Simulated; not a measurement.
# Ho2C3: one candidate of a structure search, part 3 of 4

The task: take a trial cell of Ho2C3 to zero force and stress.

DFT PBE, scalar-relativistic, plane waves, PAW; 4f electrons in the core of a trivalent norm-conserving potential. The steps go on from the part before.

**4. Relaxation on the finer mesh**

The end of the coarse run is made exact in the group found at a tolerance of 0.06 Å and reduced to its primitive cell.

input.yaml

```yaml
crystal:
  lattice:
    - [4.7308320354, 0.0, 0.0]
    - [0.0, 4.7308320354, 0.0]
    - [0.0, 0.0, 7.2601611134]
  atoms:
    - { symbol: Ho, position: [0.0, 0.5, 0.5] }
    - { symbol: Ho, position: [0.5, 0.0, 0.5] }
    - { symbol: C, position: [0.5, 0.5, 0.3167776424] }
    - { symbol: C, position: [0.5, 0.5, 0.6832223576] }
    - { symbol: C, position: [0.5, 0.5, 0.5] }
basis:
  ecutwfc: 690
kpoints:
  mp_grid: { grid: [8, 8, 6] }
hamiltonian:
  xc: pbe
  pseudopotentials:
    kind: paw
    paw: { Ho: "pseudopotentials/pbe/nc/lanthanide_3plus/Ho.nc.paw" }
scf:
  occupations: { method: gaussian, width: 0.1 }
output:
  forces: true
  stress: true
  eigenvalues: true
relax:
  adjacent_minimum: "off"
  f_tol: 0.01
  max_steps: 80
  cell: { stress_tol: 0.05 }
```

Command:

```sh
dft run input.yaml --threads 1 --pin off --max-ram 2560MiB --backend cpu --events-out ev --progress --plain --runs-dir out
```

What it wrote:

```text
Warning: RAYON_NUM_THREADS=1 ignored (pool sized by the plan → 1); use --threads N
Ho: read from a norm-conserving record beside PAW files; such a site has no one-centre terms, and under a hybrid no exact exchange with its core (scaled_semilocal), whatever hamiltonian.pseudopotentials.frozen_core_exchange says
[... 9 set-up lines as earlier in the session ...]
Crystal: 5 atoms, lattice volume = 162.488 Å³
Basis set: ecut = 690 eV, 6699 PW (Γ), exchange–correlation on 90×90×128 points (8 copies of the dense FFT grid, shifted against one another)
Bands: 22, of which v1, the nominal top of the filled ones, is band 17 counted from 1 (16 counted from 0)
[... 1 set-up line as earlier in the session ...]
Space group: P4/mmm (ITA 123), of the structure as read, at distance tolerance 5.5e-5 Å
k-points: 60 of 384
[... 4 set-up lines as earlier in the session ...]
Initial density: superposition of atomic densities (chi_scale 0.1, normalization cell, long waves kept (reshape's long-wave potential 0.06 eV rms))
[... 2 set-up lines as earlier in the session ...]
SCF iter   1: F=—  HF=-3153.501968 eV  |F-HF|=—  |Δ(HF+E_count)|=         —  Δρ=4.90e-2  dr2=7.24e0  ethr=3.10e-3  ⟨swp⟩=7.0  Hψ=6843  notcnv=0
preconditioner: auto → LDOS  [metal: Δε(μ)=0.051 eV  Ē_g=5.672 eV  σ=0.100 eV  W_gap=0.28  n_scr=28 (ndim 8)  ℏωp=10.9 eV  f_vac=0.274  D(μ)=1.46/eV (n_scr^D=2)  β→1.0]
SCF iter   2: F=—  HF=-3157.593642 eV  |F-HF|=—  |Δ(HF+E_count)|=    4.09e0  Δρ=9.24e-2  dr2=3.10e1  ethr=3.10e-3  ⟨swp⟩=4.9  Hψ=4436  notcnv=0  defer=46  recentre
SCF iter   3: F=—  HF=-3151.846074 eV  |F-HF|=—  |Δ(HF+E_count)|=    5.75e0  Δρ=1.86e-2  dr2=1.17e0  ethr=3.10e-3  ⟨swp⟩=4.0  Hψ=4048  notcnv=0  defer=18
SCF iter   4: F=—  HF=-3151.590409 eV  |F-HF|=—  |Δ(HF+E_count)|=   2.56e-1  Δρ=4.64e-3  dr2=3.98e-2  ethr=3.10e-3  ⟨swp⟩=2.1  Hψ=2424  notcnv=0  defer=24
SCF iter   5: F=—  HF=-3151.590590 eV  |F-HF|=—  |Δ(HF+E_count)|=   1.81e-4  Δρ=2.07e-3  dr2=8.56e-3  ethr=1.17e-4  ⟨swp⟩=2.5  Hψ=2213  notcnv=0  defer=38
SCF iter   6: F=—  HF=-3151.589744 eV  |F-HF|=—  |Δ(HF+E_count)|=   8.46e-4  Δρ=7.82e-4  dr2=2.68e-3  ethr=2.52e-5  ⟨swp⟩=2.0  Hψ=1941  notcnv=0  defer=38
SCF iter   7: F=—  HF=-3151.589059 eV  |F-HF|=—  |Δ(HF+E_count)|=   6.85e-4  Δρ=1.71e-4  dr2=9.71e-5  ethr=7.89e-6  ⟨swp⟩=2.0  Hψ=1800  notcnv=0  defer=38
SCF iter   8: F=—  HF=-3151.589050 eV  |F-HF|=—  |Δ(HF+E_count)|=   9.16e-6  Δρ=3.18e-5  dr2=2.28e-6  ethr=2.86e-7  ⟨swp⟩=2.5  Hψ=2550  notcnv=0  defer=37
SCF iter   9: F=-3151.589049 eV  HF=-3151.589050 eV  |F-HF|=5.53e-9  |Δ(HF+E_count)|=   4.70e-7  Δρ=5.23e-6  dr2=4.33e-8  ethr=2.94e-10  ⟨swp⟩=11.7  Hψ=10041  notcnv=0
SCF 1 converged in 9 iterations: F = -3151.589049 eV  dr2 = 4.33e-8
relax step   1: F+E_penalty+E_count = -3151.58904950 eV  Δ(F+E_penalty+E_count) = +0.000e0 eV  max|allowed force component| = 5.129e-3 eV/Å  Δτ_max = 0.0000 Å  P = +0.034 GPa  Ω = 162.488 Å³  (9 SCF iters, dr2 threshold 1.00e-7 eV, accepted)
Crystal: 5 atoms, lattice volume = 163.053 Å³
Basis set: ecut = 690 eV, 6715 PW (Γ), exchange–correlation on 90×90×128 points (8 copies of the dense FFT grid, shifted against one another)
[... 2 set-up lines as earlier in the session ...]
iter 1 solved again at ethr=4.53e-7 eV; its pass at ethr=3.10e-3 eV (dr2=1.54e-4 eV) is discarded
SCF iter   1: F=—  HF=-3151.589417 eV  |F-HF|=—  |Δ(HF+E_count)|=         —  Δρ=3.87e-4  dr2=1.12e-4  ethr=4.53e-7  ⟨swp⟩=3.4  Hψ=9972  notcnv=0
preconditioner: auto → Resta (q_TF=auto, 2.101 Å⁻¹)  ε∞=4.9  [insulator: Δε(μ)=0.225 eV  Ē_g=5.909 eV  σ=0.100 eV  W_gap=0.89  n_scr=28 (ndim 8)  ℏωp=11.6 eV  f_vac=0.338  D(μ)=0.36/eV (n_scr^D=0)  ε∞_Penn≈4.9]
SCF iter   2: F=—  HF=-3151.589416 eV  |F-HF|=—  |Δ(HF+E_count)|=   3.68e-7  Δρ=2.04e-4  dr2=4.05e-5  ethr=3.29e-7  ⟨swp⟩=1.0  Hψ=1320  notcnv=0
SCF iter   3: F=—  HF=-3151.589404 eV  |F-HF|=—  |Δ(HF+E_count)|=   1.24e-5  Δρ=2.58e-5  dr2=3.30e-6  ethr=1.19e-7  ⟨swp⟩=2.0  Hψ=1899  notcnv=0
SCF iter   4: F=—  HF=-3151.589429 eV  |F-HF|=—  |Δ(HF+E_count)|=   2.47e-5  Δρ=1.61e-5  dr2=1.08e-6  ethr=9.70e-9  ⟨swp⟩=2.0  Hψ=2160  notcnv=0
SCF iter   5: F=—  HF=-3151.589428 eV  |F-HF|=—  |Δ(HF+E_count)|=   2.02e-7  Δρ=9.24e-6  dr2=2.23e-7  ethr=3.17e-9  ⟨swp⟩=2.0  Hψ=1875  notcnv=0
SCF iter   6: F=-3151.589428 eV  HF=-3151.589428 eV  |F-HF|=7.28e-9  |Δ(HF+E_count)|=   5.23e-8  Δρ=2.84e-6  dr2=2.23e-8  ethr=1.13e-10  ⟨swp⟩=5.1  Hψ=6663  notcnv=0
SCF 2 converged in 6 iterations: F = -3151.589428 eV  dr2 = 2.23e-8
relax step   2: F+E_penalty+E_count = -3151.58942825 eV  Δ(F+E_penalty+E_count) = -3.788e-4 eV  max|allowed force component| = 1.853e-3 eV/Å  Δτ_max = 0.0049 Å  P = +0.042 GPa  Ω = 163.053 Å³  energy of the carried Pulay correction = -2.376e-5 eV  (6 SCF iters, dr2 threshold 3.83e-8 eV, accepted)
Crystal: 5 atoms, lattice volume = 171.251 Å³
Basis set: ecut = 690 eV, 6989 PW (Γ), exchange–correlation on 90×90×128 points (8 copies of the dense FFT grid, shifted against one another)
iter 1 solved again at ethr=6.56e-5 eV; its pass at ethr=3.10e-3 eV (dr2=2.23e-2 eV) is discarded
SCF iter   1: F=—  HF=-3151.590433 eV  |F-HF|=—  |Δ(HF+E_count)|=         —  Δρ=4.94e-3  dr2=2.17e-2  ethr=6.56e-5  ⟨swp⟩=2.0  Hψ=10702  notcnv=0
preconditioner: auto → Resta (q_TF=auto, 2.084 Å⁻¹)  ε∞=4.7  [insulator: Δε(μ)=0.236 eV  Ē_g=5.929 eV  σ=0.100 eV  W_gap=0.90  n_scr=28 (ndim 8)  ℏωp=11.4 eV  f_vac=0.373  D(μ)=0.37/eV (n_scr^D=0)  ε∞_Penn≈4.7  vacuum switching on, ρ_ref=2.5e-3 e/Å³]
SCF iter   2: F=—  HF=-3151.591291 eV  |F-HF|=—  |Δ(HF+E_count)|=   8.57e-4  Δρ=2.62e-3  dr2=7.77e-3  ethr=6.37e-5  ⟨swp⟩=1.4  Hψ=1377  notcnv=0
SCF iter   3: F=—  HF=-3151.591610 eV  |F-HF|=—  |Δ(HF+E_count)|=   3.19e-4  Δρ=4.89e-4  dr2=7.33e-4  ethr=2.28e-5  ⟨swp⟩=2.0  Hψ=1855  notcnv=0
SCF iter   4: F=—  HF=-3151.591644 eV  |F-HF|=—  |Δ(HF+E_count)|=   3.40e-5  Δρ=2.29e-4  dr2=1.79e-4  ethr=2.16e-6  ⟨swp⟩=2.0  Hψ=2016  notcnv=0
SCF iter   5: F=—  HF=-3151.591655 eV  |F-HF|=—  |Δ(HF+E_count)|=   1.11e-5  Δρ=7.51e-5  dr2=2.49e-5  ethr=5.27e-7  ⟨swp⟩=2.0  Hψ=1922  notcnv=0
SCF iter   6: F=—  HF=-3151.591662 eV  |F-HF|=—  |Δ(HF+E_count)|=   7.15e-6  Δρ=2.58e-5  dr2=2.44e-6  ethr=7.33e-8  ⟨swp⟩=2.0  Hψ=1881  notcnv=0
SCF iter   7: F=—  HF=-3151.591663 eV  |F-HF|=—  |Δ(HF+E_count)|=   4.77e-7  Δρ=1.08e-5  dr2=2.30e-7  ethr=7.19e-9  ⟨swp⟩=2.0  Hψ=1921  notcnv=0
SCF iter   8: F=-3151.591663 eV  HF=-3151.591663 eV  |F-HF|=9.54e-9  |Δ(HF+E_count)|=   5.59e-8  Δρ=1.89e-6  dr2=1.49e-8  ethr=8.67e-11  ⟨swp⟩=6.3  Hψ=7641  notcnv=0
SCF 3 converged in 8 iterations: F = -3151.591663 eV  dr2 = 1.49e-8
relax step   3: F+E_penalty+E_count = -3151.59166281 eV  Δ(F+E_penalty+E_count) = -2.235e-3 eV  max|allowed force component| = 1.713e-1 eV/Å  Δτ_max = 0.0644 Å  P = +0.081 GPa  Ω = 171.251 Å³  energy of the carried Pulay correction = -3.558e-4 eV  (8 SCF iters, dr2 threshold 2.95e-8 eV, accepted)
Crystal: 5 atoms, lattice volume = 172.328 Å³
Basis set: ecut = 690 eV, 7045 PW (Γ), exchange–correlation on 90×90×128 points (8 copies of the dense FFT grid, shifted against one another)
iter 1 solved again at ethr=2.80e-6 eV; its pass at ethr=3.10e-3 eV (dr2=9.52e-4 eV) is discarded
SCF iter   1: F=—  HF=-3151.592566 eV  |F-HF|=—  |Δ(HF+E_count)|=         —  Δρ=8.81e-4  dr2=1.08e-3  ethr=2.80e-6  ⟨swp⟩=3.0  Hψ=10308  notcnv=0
preconditioner: auto → Resta (q_TF=auto, 2.082 Å⁻¹)  ε∞=4.7  [insulator: Δε(μ)=0.236 eV  Ē_g=5.898 eV  σ=0.100 eV  W_gap=0.91  n_scr=28 (ndim 8)  ℏωp=11.3 eV  f_vac=0.368  D(μ)=0.36/eV (n_scr^D=0)  ε∞_Penn≈4.7]
SCF iter   2: F=—  HF=-3151.592370 eV  |F-HF|=—  |Δ(HF+E_count)|=   1.96e-4  Δρ=4.30e-4  dr2=1.95e-4  ethr=2.80e-6  ⟨swp⟩=2.0  Hψ=1811  notcnv=0
SCF iter   3: F=—  HF=-3151.592369 eV  |F-HF|=—  |Δ(HF+E_count)|=   1.16e-6  Δρ=1.35e-4  dr2=4.28e-5  ethr=5.73e-7  ⟨swp⟩=2.3  Hψ=1831  notcnv=0
SCF iter   4: F=—  HF=-3151.592373 eV  |F-HF|=—  |Δ(HF+E_count)|=   3.65e-6  Δρ=4.14e-5  dr2=8.64e-6  ethr=1.26e-7  ⟨swp⟩=2.0  Hψ=1872  notcnv=0
SCF iter   5: F=—  HF=-3151.592372 eV  |F-HF|=—  |Δ(HF+E_count)|=   5.16e-7  Δρ=1.94e-5  dr2=1.96e-6  ethr=2.54e-8  ⟨swp⟩=2.0  Hψ=1942  notcnv=0
SCF iter   6: F=-3151.592371 eV  HF=-3151.592371 eV  |F-HF|=1.40e-7  |Δ(HF+E_count)|=   1.16e-6  Δρ=4.99e-6  dr2=1.05e-7  ethr=1.47e-9  ⟨swp⟩=8.7  Hψ=7328  notcnv=0
SCF 4 converged in 6 iterations: F = -3151.592371 eV  dr2 = 1.05e-7
relax step   4: F+E_penalty+E_count = -3151.59237092 eV  Δ(F+E_penalty+E_count) = -7.081e-4 eV  max|allowed force component| = 4.527e-2 eV/Å  Δτ_max = 0.0055 Å  P = -0.037 GPa  Ω = 172.328 Å³  energy of the carried Pulay correction = -4.003e-4 eV  (6 SCF iters, dr2 threshold 5.00e-7 eV, accepted)
Crystal: 5 atoms, lattice volume = 174.125 Å³
Basis set: ecut = 690 eV, 7133 PW (Γ), exchange–correlation on 90×90×128 points (8 copies of the dense FFT grid, shifted against one another)
iter 1 solved again at ethr=3.48e-6 eV; its pass at ethr=3.10e-3 eV (dr2=1.18e-3 eV) is discarded
SCF iter   1: F=—  HF=-3151.592391 eV  |F-HF|=—  |Δ(HF+E_count)|=         —  Δρ=1.15e-3  dr2=1.09e-3  ethr=3.48e-6  ⟨swp⟩=2.5  Hψ=10601  notcnv=0
preconditioner: auto → Resta (q_TF=auto, 2.078 Å⁻¹)  ε∞=4.6  [insulator: Δε(μ)=0.238 eV  Ē_g=5.918 eV  σ=0.100 eV  W_gap=0.91  n_scr=28 (ndim 8)  ℏωp=11.3 eV  f_vac=0.373  D(μ)=0.36/eV (n_scr^D=0)  ε∞_Penn≈4.6]
SCF iter   2: F=—  HF=-3151.592366 eV  |F-HF|=—  |Δ(HF+E_count)|=   2.44e-5  Δρ=5.87e-4  dr2=3.54e-4  ethr=3.20e-6  ⟨swp⟩=1.8  Hψ=1419  notcnv=0
SCF iter   3: F=—  HF=-3151.592413 eV  |F-HF|=—  |Δ(HF+E_count)|=   4.64e-5  Δρ=1.13e-4  dr2=4.74e-5  ethr=1.04e-6  ⟨swp⟩=2.0  Hψ=1844  notcnv=0
SCF iter   4: F=—  HF=-3151.592423 eV  |F-HF|=—  |Δ(HF+E_count)|=   1.02e-5  Δρ=5.59e-5  dr2=1.30e-5  ethr=1.39e-7  ⟨swp⟩=2.0  Hψ=1864  notcnv=0
SCF iter   5: F=—  HF=-3151.592419 eV  |F-HF|=—  |Δ(HF+E_count)|=   3.91e-6  Δρ=2.73e-5  dr2=2.77e-6  ethr=3.84e-8  ⟨swp⟩=2.0  Hψ=1896  notcnv=0
SCF iter   6: F=—  HF=-3151.592417 eV  |F-HF|=—  |Δ(HF+E_count)|=   1.89e-6  Δρ=5.88e-6  dr2=1.71e-7  ethr=8.16e-9  ⟨swp⟩=2.1  Hψ=1828  notcnv=0
SCF iter   7: F=-3151.592417 eV  HF=-3151.592417 eV  |F-HF|=1.09e-8  |Δ(HF+E_count)|=   1.99e-7  Δρ=2.07e-6  dr2=1.66e-8  ethr=3.77e-10  ⟨swp⟩=8.0  Hψ=6614  notcnv=0
SCF 5 converged in 7 iterations: F = -3151.592417 eV  dr2 = 1.66e-8
relax step   5: F+E_penalty+E_count = -3151.59241690 eV  Δ(F+E_penalty+E_count) = -4.598e-5 eV  max|allowed force component| = 1.820e-2 eV/Å  Δτ_max = 0.0146 Å  P = +0.027 GPa  Ω = 174.125 Å³  energy of the carried Pulay correction = -4.721e-4 eV  (7 SCF iters, dr2 threshold 1.28e-7 eV, accepted)
Crystal: 5 atoms, lattice volume = 173.963 Å³
Basis set: ecut = 690 eV, 7125 PW (Γ), exchange–correlation on 90×90×128 points (8 copies of the dense FFT grid, shifted against one another)
iter 1 solved again at ethr=1.05e-7 eV; its pass at ethr=3.10e-3 eV (dr2=3.56e-5 eV) is discarded
SCF iter   1: F=—  HF=-3151.592433 eV  |F-HF|=—  |Δ(HF+E_count)|=         —  Δρ=1.55e-4  dr2=2.42e-5  ethr=1.05e-7  ⟨swp⟩=3.0  Hψ=10082  notcnv=0
preconditioner: auto → Resta (q_TF=auto, 2.078 Å⁻¹)  ε∞=4.6  [insulator: Δε(μ)=0.238 eV  Ē_g=5.907 eV  σ=0.100 eV  W_gap=0.91  n_scr=28 (ndim 8)  ℏωp=11.3 eV  f_vac=0.371  D(μ)=0.36/eV (n_scr^D=0)  ε∞_Penn≈4.6]
SCF iter   2: F=—  HF=-3151.592411 eV  |F-HF|=—  |Δ(HF+E_count)|=   2.19e-5  Δρ=6.86e-5  dr2=3.78e-6  ethr=7.13e-8  ⟨swp⟩=2.0  Hψ=1706  notcnv=0
SCF iter   3: F=—  HF=-3151.592433 eV  |F-HF|=—  |Δ(HF+E_count)|=   2.20e-5  Δρ=2.33e-5  dr2=8.47e-7  ethr=1.11e-8  ⟨swp⟩=2.3  Hψ=2033  notcnv=0
SCF iter   4: F=—  HF=-3151.592434 eV  |F-HF|=—  |Δ(HF+E_count)|=   4.09e-7  Δρ=8.26e-6  dr2=2.14e-7  ethr=2.49e-9  ⟨swp⟩=2.0  Hψ=1829  notcnv=0
SCF iter   5: F=—  HF=-3151.592434 eV  |F-HF|=—  |Δ(HF+E_count)|=   1.01e-8  Δρ=3.39e-6  dr2=3.86e-8  ethr=6.28e-10  ⟨swp⟩=2.0  Hψ=1905  notcnv=0
SCF iter   6: F=-3151.592434 eV  HF=-3151.592434 eV  |F-HF|=3.10e-9  |Δ(HF+E_count)|=   9.11e-9  Δρ=6.95e-7  dr2=2.38e-9  ethr=6.09e-11  ⟨swp⟩=6.0  Hψ=5478  notcnv=0
SCF 6 converged in 6 iterations: F = -3151.592434 eV  dr2 = 2.38e-9
relax step   6: F+E_penalty+E_count = -3151.59243359 eV  Δ(F+E_penalty+E_count) = -1.669e-5 eV  max|allowed force component| = 1.888e-4 eV/Å  Δτ_max = 0.0019 Å  P = -0.001 GPa  Ω = 173.963 Å³  energy of the carried Pulay correction = -4.653e-4 eV  (6 SCF iters, dr2 threshold 2.07e-8 eV, accepted)
Basis set: ecut = 690 eV, 7125 PW (Γ), exchange–correlation on 90×90×144 points (8 copies of the dense FFT grid, shifted against one another)
Initial wavefunctions: pseudopotential atomic-orbital guess (no wavefunctions were taken with the density)
iter 1 solved again at ethr=1.46e-7 eV; its pass at ethr=3.10e-3 eV (dr2=4.97e-5 eV) is discarded
SCF iter   1: F=—  HF=-3151.593920 eV  |F-HF|=—  |Δ(HF+E_count)|=         —  Δρ=1.06e-4  dr2=1.31e-6  ethr=1.46e-7  ⟨swp⟩=4.8  Hψ=12024  notcnv=0
preconditioner: auto → Resta (q_TF=auto, 2.078 Å⁻¹)  ε∞=4.6  [insulator: Δε(μ)=0.238 eV  Ē_g=5.909 eV  σ=0.100 eV  W_gap=0.91  n_scr=28 (ndim 8)  ℏωp=11.3 eV  f_vac=0.372  D(μ)=0.36/eV (n_scr^D=0)  ε∞_Penn≈4.6]
SCF iter   2: F=—  HF=-3151.593916 eV  |F-HF|=—  |Δ(HF+E_count)|=   3.93e-6  Δρ=5.44e-5  dr2=3.46e-7  ethr=3.85e-9  ⟨swp⟩=2.5  Hψ=2274  notcnv=0
SCF iter   3: F=—  HF=-3151.593917 eV  |F-HF|=—  |Δ(HF+E_count)|=   1.18e-6  Δρ=2.45e-6  dr2=1.03e-8  ethr=1.02e-9  ⟨swp⟩=2.2  Hψ=2261  notcnv=0
SCF iter   4: F=—  HF=-3151.593917 eV  |F-HF|=—  |Δ(HF+E_count)|=   2.21e-9  Δρ=9.08e-7  dr2=9.30e-10  ethr=3.02e-11  ⟨swp⟩=2.2  Hψ=2223  notcnv=0
SCF iter   5: F=—  HF=-3151.593917 eV  |F-HF|=—  |Δ(HF+E_count)|=  8.91e-11  Δρ=4.50e-7  dr2=5.47e-10  ethr=2.74e-12  ⟨swp⟩=2.4  Hψ=2586  notcnv=0
SCF iter   6: F=—  HF=-3151.593917 eV  |F-HF|=—  |Δ(HF+E_count)|=  1.44e-10  Δρ=1.50e-7  dr2=7.47e-11  ethr=1.61e-12  ⟨swp⟩=2.0  Hψ=1788  notcnv=0
SCF iter   7: F=-3151.593917 eV  HF=-3151.593917 eV  |F-HF|=1.82e-11  |Δ(HF+E_count)|=  5.68e-11  Δρ=3.83e-8  dr2=1.13e-11  ethr=1.00e-12  ⟨swp⟩=7.5  Hψ=6471  notcnv=0
SCF 7 converged in 7 iterations: F = -3151.593917 eV  dr2 = 1.13e-11
relax step   7: F+E_penalty+E_count = -3151.59391688 eV  Δ(F+E_penalty+E_count) = -1.483e-3 eV  max|allowed force component| = 2.615e-4 eV/Å  Δτ_max = 0.0000 Å  P = +0.016 GPa  Ω = 173.963 Å³  stress off target by 3.82e-2 GPa  SCF on the basis re-selected at this cell (its energy is not comparable with the rows above)  (7 SCF iters)
basis re-selected at this cell: Δ(F+E_penalty+E_count) = -1.483e-3 eV, ΔP = +0.017 GPa vs the last step (what re-selecting the basis moved, of the pressure what is left beyond the Pulay correction that the steps carried, after the strain that the cell walked since its last selection, with what the two solves' SCF thresholds leave and, on support functions, any second-order correction that the steps lacked; it is no measure of the basis error at this ecutwfc). The dense FFT grid was sized anew with the basis: this SCF ran on 45×45×72 points, the steps before it on 45×45×64, so part of this shift can come from that change (see relax.cell in the input reference). This SCF's stress stands 3.82e-2 GPa from its target on what of the cell is left free (relax.cell.stress_tol is 5.00e-2 GPa) and its largest allowed force component is 2.62e-4 eV/Å (relax.f_tol is 1.00e-2 eV/Å): within both
SCF converged after 7 iterations
Free energy (F): -3151.593917 eV
Harris-Foulkes:  -3151.593917 eV  (|F-HF|=1.82e-11)
Internal energy: -3151.592106 eV  (E = F + TS)
E sigma→0 (E₀):  -3151.593011 eV
Entropy (-TS):   -0.001811 eV (-0.362 meV/atom)
Fermi energy:    2.021022 eV
--- Per-component energies (eV) ---
  E_band       = -518.962153
  E_kinetic    = 852.411955
  E_local      = -4033.340695  (includes V_loc(G=0)·N_el)
  E_nonlocal   = 111.958468
  E_hartree    = 1575.842727
  E_xc         = -745.102995
  E_vxc        = -583.104609  (∫ρ·V_xc dr)
  E_paw        = -296.615218  (= ΣΔE_a)
  E_vpaw       = -18.572591  (= ΣTr[D̂ρ^β])
  E_aug_tail   = 0.000003  (compensation charges beyond the density's cutoff)
  E_ewald      = -616.746350
  E_smearing   = -0.001811  (= −TS)
  E_closure    = 0.000000  (closes the sum)
  Σ components = -3151.593917   (vs F -3151.593917, Δ=0.00e0)
--- Forces (eV/Å), atoms counted from 1 ---
  atom   1  Ho     0.00000000     0.00000000     0.00000000
  atom   2  Ho    -0.00000000     0.00000000     0.00000000
  atom   3  C      0.00000000     0.00000000     0.00026151
  atom   4  C      0.00000000     0.00000000    -0.00026151
  atom   5  C      0.00000000    -0.00000000     0.00000000
  max |Σ_I F_I| component: 1.58e-30 eV/Å
--- Stress (GPa, compression-positive) ---
        0.005209       0.000000       0.000000
        0.000000       0.005209       0.000000
        0.000000       0.000000       0.038202
  P = ⅓ Tr σ = 0.0162 GPa (0.162 kbar)
--- Band table (eV; the first three rows and the last of 60) ---
  k-point 0: bands = ["-47.6188", "-47.5515", "-22.7261", "-22.7261", "-22.4718", "-22.3312", "-22.2104", "-22.2104", "-14.2623", "-10.0645", "-2.2521", "-2.2521", "-1.7517", "-0.0264", "-0.0215", "0.1197", "0.1197", "1.4636", "4.8570", "5.2891", "5.3482", "5.3482"]
  k-point 1: bands = ["-47.6188", "-47.5515", "-22.7261", "-22.7261", "-22.4718", "-22.3312", "-22.2104", "-22.2104", "-14.2623", "-10.0646", "-2.2519", "-2.2519", "-1.7382", "-0.0475", "-0.0243", "0.1187", "0.1187", "1.4636", "4.8781", "5.2964", "5.3477", "5.3477"]
  k-point 2: bands = ["-47.6188", "-47.5515", "-22.7261", "-22.7261", "-22.4718", "-22.3312", "-22.2104", "-22.2104", "-14.2623", "-10.0649", "-2.2516", "-2.2516", "-1.7102", "-0.0969", "-0.0234", "0.1167", "0.1167", "1.4637", "4.9282", "5.3111", "5.3467", "5.3467"]
  k-point 59: bands = ["-47.5847", "-47.5847", "-23.0749", "-22.7345", "-22.3931", "-22.3931", "-22.1541", "-22.1055", "-12.9144", "-10.3703", "-4.6413", "-4.6413", "-1.0647", "0.0588", "1.6329", "1.6329", "2.3687", "2.9652", "2.9652", "3.4351", "3.4692", "3.4692"]
--- Relaxed structure (6 steps of the walk, 6 accepted, 1 SCFs on fresh bases) ---
  F+E_penalty+E_count = -3151.59391688 eV   max|allowed force component| = 2.615e-4 eV/Å   (the final SCF, on the basis selected at the relaxed cell)
  cell:  # Å, volume = 173.9634 Å³
    - [4.7310009579828876, -4.174241625144247e-35, 0.0]
    - [-3.130681218858185e-35, 4.7310009579828876, 0.0]
    - [0.0, 0.0, 7.772339732586135]
  atoms:
    - { symbol: Ho, position: [2.1607401823316513e-35, 0.5, 0.5] }
    - { symbol: Ho, position: [0.5, -1.7043409681059417e-35, 0.5] }
    - { symbol: C, position: [0.5, 0.5, 0.328834415717672] }
    - { symbol: C, position: [0.5, 0.5, 0.671165584282328] }
    - { symbol: C, position: [0.5, 0.5, 0.5] }
```

Wall time 2.9 min (1 thread of Arm Neoverse V2, shared host); peak memory 0.69 GiB.

The steps of the relaxation:

```csv
step,E - E(step 1) (eV/cell),largest force component (eV/Å),pressure (GPa),volume (Å³)
1,0.0000,0.0051,0.03,162.49
2,-0.0004,0.0019,0.04,163.05
3,-0.0026,0.1713,0.08,171.25
4,-0.0033,0.0453,-0.04,172.33
5,-0.0034,0.0182,0.03,174.12
6,-0.0034,0.0002,0.00,173.96
7,-0.0049,0.0003,0.02,173.96
```

Step 1 is the start. Step 7 repeats the geometry before it on a plane-wave basis chosen anew for that cell, so its energy need not be comparable with the rows above.

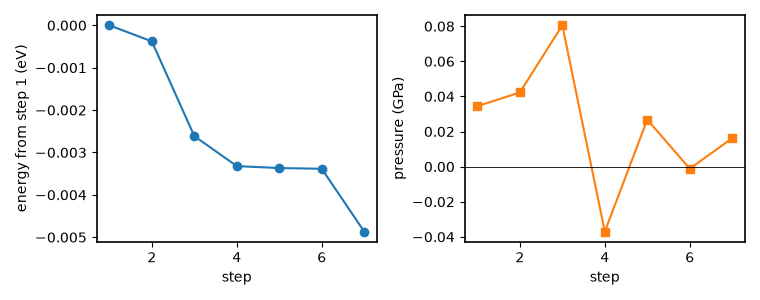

Energy and pressure along the relaxation.

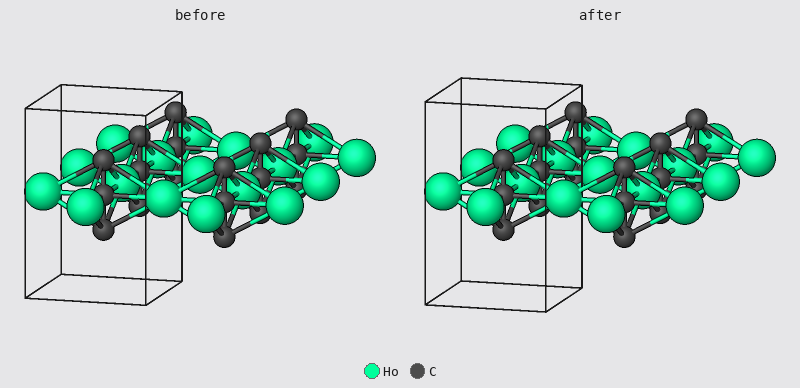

The structure before (left) and after (right) the relaxation, drawn at the same scale.

|  | before | after | change |
| --- | --- | --- | --- |
| a (Å) | 4.731 | 4.731 | 0.0 % |
| b (Å) | 4.731 | 4.731 | 0.0 % |
| c (Å) | 7.260 | 7.772 | +7.1 % |
| volume (Å³/atom) | 32.50 | 34.79 | +7.1 % |
| shortest distance (Å) | 1.330 | 1.330 | 0.0 % |
| space group (0.01 Å) | P4/mmm | P4/mmm | same |

The run keeps the 16 symmetry operations of the start, so it could not have lowered the symmetry.

(Part 3 of 4 ends here.)
